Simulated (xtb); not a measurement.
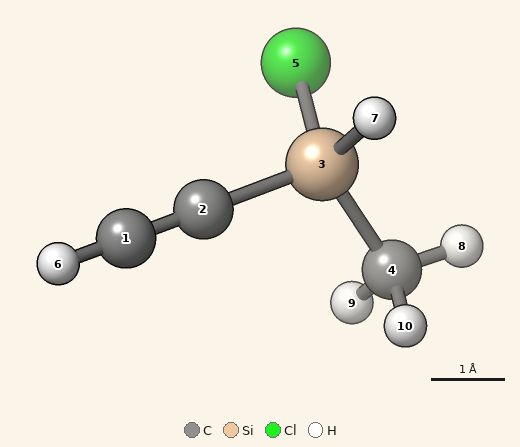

The input geometry (ball-and-stick view, seen at a tilt; atoms are numbered from 1 in the order of the input). Bond lengths as drawn: Cl–Si 2.03 Å, C–C 1.20 Å, C–H 1.05 to 1.09 Å, C–Si 1.85 to 1.90 Å and H–Si 1.46 Å.

# Run report: C3H5ClSi, ts calculation (part 1 of 2)

C3H5ClSi, SMILES C#C[SiH](C)Cl, computed with GFN2-xTB (xtb 6.7.1 later snapshot).

The geometry was optimised with GFN2-xTB.

What the program printed
```
* xtb version 6.7.1
   ID    Z sym.   atoms
    1    6 C      1, 2, 4
    2   14 Si     3
    3   17 Cl     5
    4    1 H      6-10

           -------------------------------------------------
          |                Calculation Setup                |
           -------------------------------------------------

          program call               : xtb --gfn2 --path product.xyz --input xcontrol -- input.xyz
          coordinate file            : input.xyz
          omp threads                :                     1

           -------------------------------------------------
          |                 G F N 2 - x T B                 |
           -------------------------------------------------

      * Hamiltonian:
        H0-scaling (s, p, d)           1.850000    2.230000    2.230000
        zeta-weighting                 0.500000
      * Dispersion:
        s8                             2.700000
        a1                             0.520000
        a2                             5.000000
        s9                             5.000000
      * Repulsion:
        kExp                           1.500000    1.000000
        rExp                           1.000000
      * Coulomb:
        alpha                          2.000000
        third order                    shell-resolved
        anisotropic                    true
        a3                             3.000000
        a5                             4.000000
        cn-shift                       1.200000
        cn-exp                         4.000000
        max-rad                        5.000000

          ...................................................
          :                      SETUP                      :
          :.................................................:
          :  # basis functions                  37          :
          :  # atomic orbitals                  35          :
          :  # shells                           17          :
          :  # electrons                        28          :
          :  max. iterations                   250          :
          :  Hamiltonian                  GFN2-xTB          :
          :  restarted?                      false          :
          :  GBSA solvation                  false          :
          :  PC potential                    false          :
          :  electronic temp.          300.0000000     K    :
          :  accuracy                    1.0000000          :
          :  -> integral cutoff          0.2500000E+02      :
          :  -> integral neglect         0.1000000E-07      :
          :  -> SCF convergence          0.1000000E-05 Eh   :
          :  -> wf. convergence          0.1000000E-03 e    :
          :  Broyden damping             0.4000000          :
          :  net charge                          0          :
          :  unpaired electrons                  0          :
          ...................................................

 iter      E             dE          RMSdq      gap      omega  full diag
   1    -15.3695032 -0.153695E+02  0.818E+00    5.84       0.0  T
   2    -15.4305231 -0.610199E-01  0.431E+00    5.18       1.0  T
   3    -15.4197841  0.107390E-01  0.229E+00    5.30       1.0  T
   4    -15.4379714 -0.181873E-01  0.761E-01    5.14       1.0  T
   5    -15.4398729 -0.190150E-02  0.546E-01    5.17       1.0  T
   6    -15.4413501 -0.147712E-02  0.293E-01    5.22       1.0  T
   7    -15.4415583 -0.208199E-03  0.132E-01    5.19       1.0  T
   8    -15.4415643 -0.607727E-05  0.460E-02    5.18       1.0  T
   9    -15.4415654 -0.108993E-05  0.217E-02    5.18       1.5  T
  10    -15.4415664 -0.974270E-06  0.943E-03    5.18       3.4  T
  11    -15.4415667 -0.319312E-06  0.564E-03    5.18       5.6  T
  12    -15.4415668 -0.101769E-06  0.373E-03    5.18       8.5  T
  13    -15.4415669 -0.332235E-07  0.145E-03    5.18      21.7  T
  14    -15.4415669 -0.471116E-08  0.347E-04    5.18      91.0  T
  15    -15.4415669 -0.248063E-09  0.150E-04    5.18     211.2  T

   *** convergence criteria satisfied after 15 iterations ***

         #    Occupation            Energy/Eh            Energy/eV
      -------------------------------------------------------------
         1        2.0000           -1.0481127             -28.5206
       ...           ...                  ...                  ...
         8        2.0000           -0.4510820             -12.2746
         9        2.0000           -0.4469499             -12.1621
        10        2.0000           -0.4433042             -12.0629
        11        2.0000           -0.4290929             -11.6762
        12        2.0000           -0.4270504             -11.6206
        13        2.0000           -0.4197917             -11.4231
        14        2.0000           -0.4099904             -11.1564 (HOMO)
        15                         -0.2196835              -5.9779 (LUMO)
        16                         -0.2148015              -5.8450
        17                         -0.1665989              -4.5334
        18                         -0.1357430              -3.6938
        19                         -0.1008940              -2.7455
       ...                                ...                  ...
        35                          1.3506030              36.7518
      -------------------------------------------------------------
                  HL-Gap            0.1903068 Eh            5.1785 eV
             Fermi-level           -0.3148370 Eh           -8.5671 eV

 SCC (total)                   0 d,  0 h,  0 min,  0.005 sec
 SCC setup                      ...        0 min,  0.000 sec (  1.059%)
 Dispersion                     ...        0 min,  0.000 sec (  0.609%)
 classical contributions        ...        0 min,  0.000 sec (  0.103%)
 integral evaluation            ...        0 min,  0.001 sec ( 11.966%)
 iterations                     ...        0 min,  0.004 sec ( 64.225%)
 molecular gradient             ...        0 min,  0.001 sec ( 21.057%)
 printout                       ...        0 min,  0.000 sec (  0.793%)

         :::::::::::::::::::::::::::::::::::::::::::::::::::::
         ::                     SUMMARY                     ::
         :::::::::::::::::::::::::::::::::::::::::::::::::::::
         :: total energy             -15.213052004016 Eh    ::
         :: gradient norm              0.000215437771 Eh/a0 ::
         :: HOMO-LUMO gap              5.178511884599 eV    ::
         ::.................................................::
         :: SCC energy               -15.441555097175 Eh    ::
         :: -> isotropic ES            0.023670821080 Eh    ::
         :: -> anisotropic ES         -0.001291846736 Eh    ::
         :: -> anisotropic XC          0.012091036720 Eh    ::
         :: -> dispersion             -0.006518244885 Eh    ::
         :: repulsion energy           0.228503093159 Eh    ::
         :: add. restraining           0.000000000000 Eh    ::
         :: total charge               0.000000000000 e     ::
         :::::::::::::::::::::::::::::::::::::::::::::::::::::

           -------------------------------------------------
          |                Property Printout                |
           -------------------------------------------------

    * Orbital Energies and Occupations

         #    Occupation            Energy/Eh            Energy/eV
      -------------------------------------------------------------
         1        2.0000           -1.0481127             -28.5206
         2        2.0000           -0.7198161             -19.5872
         3        2.0000           -0.6107340             -16.6189
         4        2.0000           -0.5712749             -15.5452
         5        2.0000           -0.5208905             -14.1742
         6        2.0000           -0.4775251             -12.9941
         7        2.0000           -0.4769342             -12.9780
         8        2.0000           -0.4510820             -12.2746
         9        2.0000           -0.4469499             -12.1621
        10        2.0000           -0.4433042             -12.0629
        11        2.0000           -0.4290929             -11.6762
        12        2.0000           -0.4270504             -11.6206
        13        2.0000           -0.4197917             -11.4231
        14        2.0000           -0.4099904             -11.1564 (HOMO)
        15                         -0.2196835              -5.9779 (LUMO)
        16                         -0.2148015              -5.8450
        17                         -0.1665989              -4.5334
        18                         -0.1357430              -3.6938
        19                         -0.1008940              -2.7455
        20                         -0.0105187              -0.2862
        21                          0.0007024               0.0191
        22                          0.0137415               0.3739
        23                          0.0319930               0.8706
        24                          0.0324373               0.8827
        25                          0.0453187               1.2332
       ...                                ...                  ...
        35                          1.3506030              36.7518
      -------------------------------------------------------------
                  HL-Gap            0.1903068 Eh            5.1785 eV
             Fermi-level           -0.3148370 Eh           -8.5671 eV

     #   Z          covCN         q      C6AA      α(0)
     1   6          1.910    -0.070    33.015     9.280
     2   6          1.861    -0.111    34.219     9.449
     3  14          3.479     0.515   101.092    19.507
     4   6          3.650    -0.195    24.709     7.140
     5  17          0.804    -0.271   107.672    15.874
     6   1          0.928     0.083     1.949     2.183
     7   1          0.918    -0.060     4.336     3.257
     8   1          0.925     0.036     2.505     2.475
     9   1          0.925     0.042     2.419     2.432
    10   1          0.925     0.030     2.584     2.514

 Mol. C6AA /au·bohr⁶  :       2024.190796
 Mol. C8AA /au·bohr⁸  :      71854.567976
 Mol. α(0) /au        :         74.110884

Wiberg/Mayer (AO) data.
largest (>0.10) Wiberg bond orders for each atom

 ---------------------------------------------------------------------------
     #   Z sym  total        # sym  WBO       # sym  WBO       # sym  WBO
 ---------------------------------------------------------------------------
     1   6      3.973 --     2      2.918     6      0.966
     2   6      3.955 --     1      2.918     3      0.927
     3  14      3.850 --     5      1.048     2      0.927     4      0.903
                             7      0.876
     4   6      3.984 --    10      0.993     8      0.987     9      0.983
                             3      0.903
     5  17      1.173 --     3      1.048
     6   1      0.993 --     1      0.966
     7   1      0.996 --     3      0.876
     8   1      0.999 --     4      0.987
     9   1      0.998 --     4      0.983
    10   1      0.999 --     4      0.993
 ---------------------------------------------------------------------------

Topologies differ in total number of bonds
Writing topology from bond orders to xtbtopo.mol

molecular dipole:
                 x           y           z       tot (Debye)
 q only:        0.804      -0.085       0.260
   full:        0.651      -0.239       0.197       1.832
molecular quadrupole (traceless):
                xx          xy          yy          xz          yz          zz
 q only:       -3.990       2.332       1.028      -2.620       1.080       2.962
  q+dip:       -6.176       2.273      -1.036      -2.337       2.046       7.212
   full:       -4.595       1.684       0.081      -2.249       1.789       4.514
```

The xtb run behind this (10 atoms in its input) took 0.7 s (wall time) on one thread of Arm Neoverse V2. Command: `xtb --gfn2 --path product.xyz --input xcontrol -- input.xyz | tee xtb.out`. The host was shared with other jobs.
